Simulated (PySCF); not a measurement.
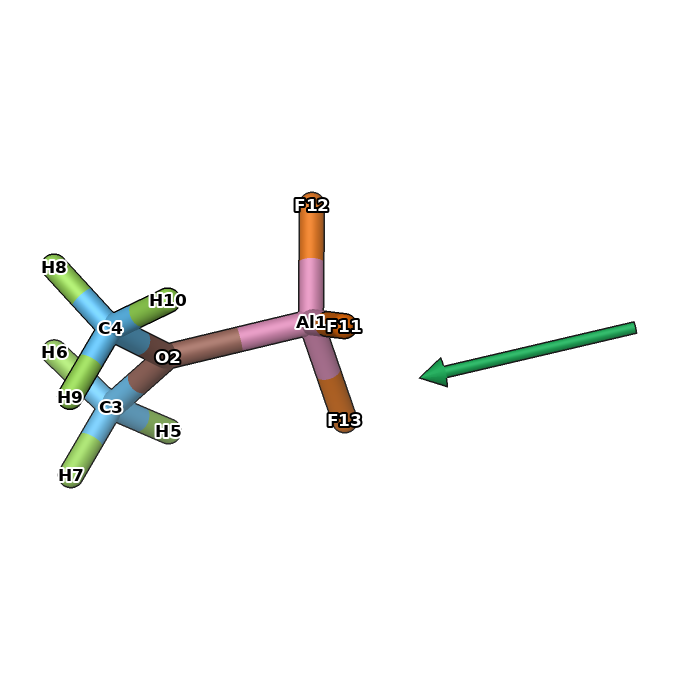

The arrow beside the molecule shows the direction of the dipole moment, from the negative to the positive end (its length means nothing). The computed structure is the end point of a PBE0-D3(BJ)/def2-SVP optimisation. No frequency run is at hand to confirm it as a minimum. Level of theory: PBE/pcSseg-1 (pcSseg-2 on Al), gas phase (PySCF 2.14.0).

**How large is the dipole moment?**

6.17 D; it points from the side of F12 to the side of H7, H9 (the outermost atoms at the two ends).

Cost: the PBE/pcSseg-1 Al:pcSseg-2 NMR shielding run behind this (13 atoms in its input) took 37 s of wall time on one thread of Intel Xeon at 2.7 GHz, with a peak memory of 0.94 GiB. The host was shared with other jobs.
